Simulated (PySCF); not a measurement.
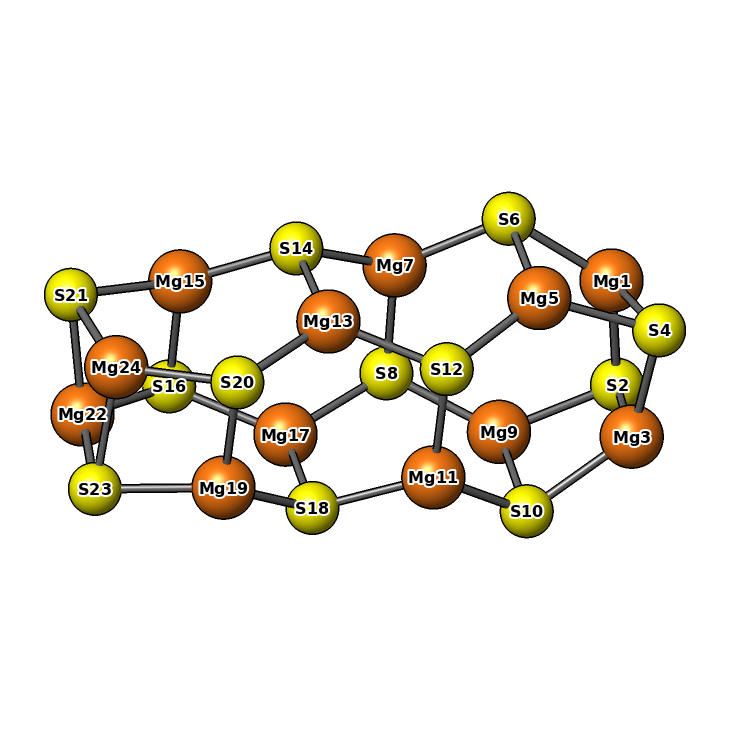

The thickness of each stick grows with its Mayer bond order. Computed geometry: GFN1-xTB optimisation. No frequency run is at hand to confirm it as a minimum. Computed with PBE0/6-31G* (PySCF 2.14.0).

List the Mayer bond orders of Mg7–S14, S6–Mg7, Mg7–S8, Mg5–S12, Mg5–S6, S2–Mg9, Mg1–S6, Mg1–S2, Mg1–S4 (one bond of each equivalent set).

```
   bond  Mayer order  length (Å)
Mg7–S14         0.76       2.323
 S6–Mg7         0.82       2.305
 Mg7–S8         0.70       2.381
Mg5–S12         0.82       2.308
 Mg5–S6         0.71       2.401
 S2–Mg9         0.80       2.348
 Mg1–S6         0.81       2.345
 Mg1–S2         0.82       2.361
 Mg1–S4         0.72       2.408
```

The geometry is semi-empirical. Around Mg such bond lengths and angles can be off by a tenth of an ångström or more and by several degrees, and values that hang on the shape move with them.

Cost: the TDDFT PBE0/6-31G* run behind this (24 atoms in its input) took 6 min of wall time on 2 threads of Arm Neoverse V1, with a peak memory of 2 GiB. The host was shared with other jobs, which can slow a run.
